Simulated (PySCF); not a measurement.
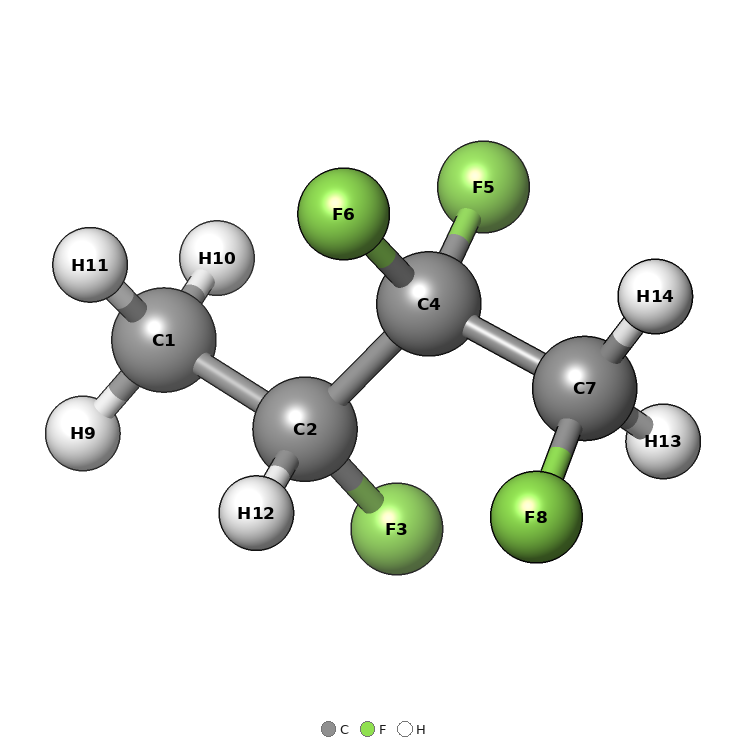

Computed geometry: GFN2-xTB optimisation. No frequency run is at hand to confirm it as a minimum. Method: B3LYP/pcJ-1 indirect spin-spin coupling, non-relativistic, gas phase (PySCF 2.14.0). Isotopes: 13C, 19F, 1H.

Give the spin–spin coupling constants of these pairs, with the number of bonds between them: C4/F6, C4/F5, C7/F8, C2/F6, F3/H12, F5/C7, F6/C7.

```csv
pair,bonds apart,J (Hz)
"C4, F6",1,−305.9
"C4, F5",1,−306.3
"C7, F8",1,−235.9
"C2, F6",2,34.3
"F3, H12",2,53.1
"F5, C7",2,42.6
"F6, C7",2,27.1
```

Density functionals are unreliable for couplings to fluorine, so those rows may be far off.

The B3LYP/pcJ-1 indirect spin-spin coupling run behind this (14 atoms in its input) took 2.4 min of wall time on one thread of Arm Neoverse N1, with a peak memory of 1.2 GiB. The host was shared, so the time is rough.
